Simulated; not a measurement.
# Br: the cost of one run

Method: DFT PBEsol, scalar-relativistic, plane waves, PAW.

## 1. The system as given

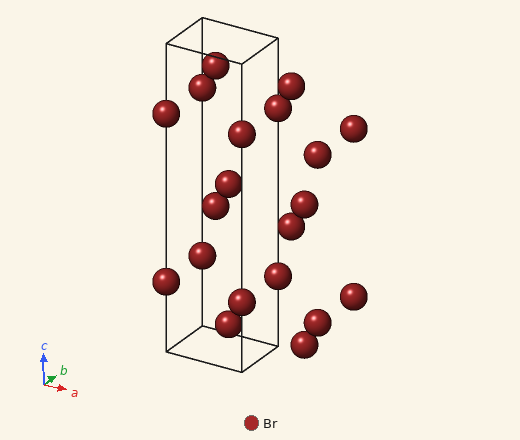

Start, viewed slightly off an axis; bromine red. 2×1×1 cells are drawn. The cell drawn here is the conventional one.

Structure file:

```xyz
2
Lattice="2.1763 1.2565 4.0358 -2.1763 1.2565 4.0358 0.0000 -2.5130 4.0358" Properties=species:S:1:pos:R:3 pbc="T T T"
Br    0.0000    0.0000    2.7549
Br    0.0000    0.0000    9.3524
```

This is candidate A: grey arsenic (A7) type (R-3m, No. 166).

(A quick probe on a coarse mesh, which set the mesh and smearing, is not shown.)

## 3. Rough relaxation on the coarse mesh (candidate A)

File input.yaml:

```yaml
crystal:
  lattice:
    - [2.1763374288, 1.2565090003, 4.0357568339]
    - [-2.1763374288, 1.2565090003, 4.0357568339]
    - [0.0, -2.5130180007, 4.0357568339]
  atoms:
    - { symbol: Br, position: [0.22754, 0.22754, 0.22754] }
    - { symbol: Br, position: [0.77246, 0.77246, 0.77246] }
basis:
  ecutwfc: 420
kpoints:
  mp_grid: { grid: [6, 6, 6] }
hamiltonian:
  xc: pbesol
scf:
  occupations: { method: gaussian, width: 0.1 }
  lower_state_search: "off"
output:
  forces: true
  stress: true
  eigenvalues: true
relax:
  adjacent_minimum: "off"
  f_tol: 0.04
  max_steps: 70
  cell: { stress_tol: 0.4 }
```

**Question.** How long does this run take on 1 thread of an x86-64 CPU, shared host, and how much memory does it need?

About 6.9 s, with a peak of 0.37 GiB.
